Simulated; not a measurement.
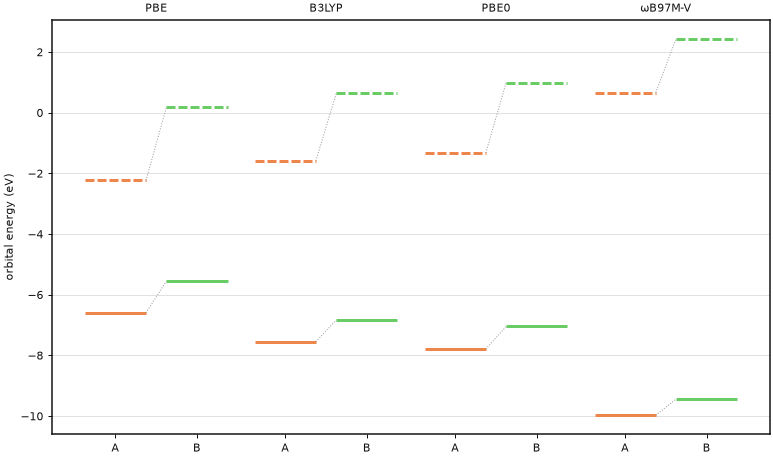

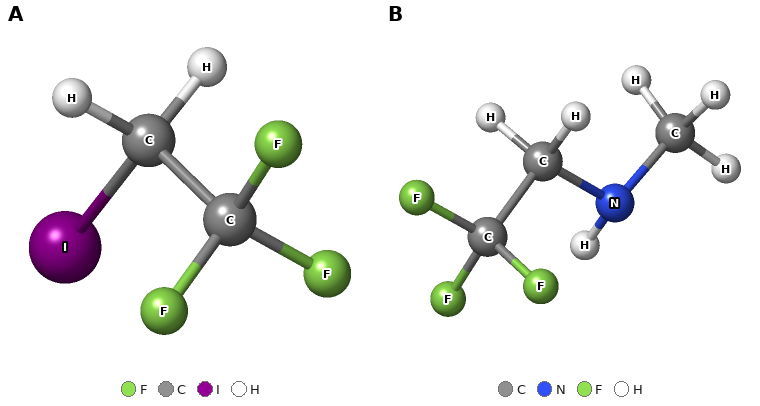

One change: A, C₂H₂F₃I (SMILES FC(F)(F)CI), becomes B, C₃H₆F₃N (SMILES CNCC(F)(F)F). I on C is replaced by CH₄N (bound through N). HOMO (solid) and LUMO (dashed) computed in def2-TZVPP at PBE0-D4/def2-TZVP geometries, both minima by their frequencies, gas phase. Empty levels above zero depend strongly on the basis.

> What does the change do to HOMO and LUMO?

PBE: the HOMO rises by 1.04 eV, the LUMO rises by 2.41 eV, and the separation goes from 4.36 to 5.73 eV. B3LYP: the HOMO rises by 0.71 eV, the LUMO rises by 2.22 eV, and the separation goes from 5.96 to 7.47 eV. PBE0: the HOMO rises by 0.74 eV, the LUMO rises by 2.32 eV, and the separation goes from 6.47 to 8.04 eV. ωB97M-V: the HOMO rises by 0.54 eV, the LUMO rises by 1.78 eV, and the separation goes from 10.64 to 11.88 eV.

> Do the functionals agree on the effect?

They agree on the direction for both levels; the HOMO shift lies between 0.54 and 1.04 eV and the LUMO shift between 1.78 and 2.41 eV, while the separations themselves differ by up to 6.3 eV between functionals.

Caveats: core potentials past krypton; spin-orbit coupling is left out, and with I it can shift these values; one conformer of each flexible molecule.
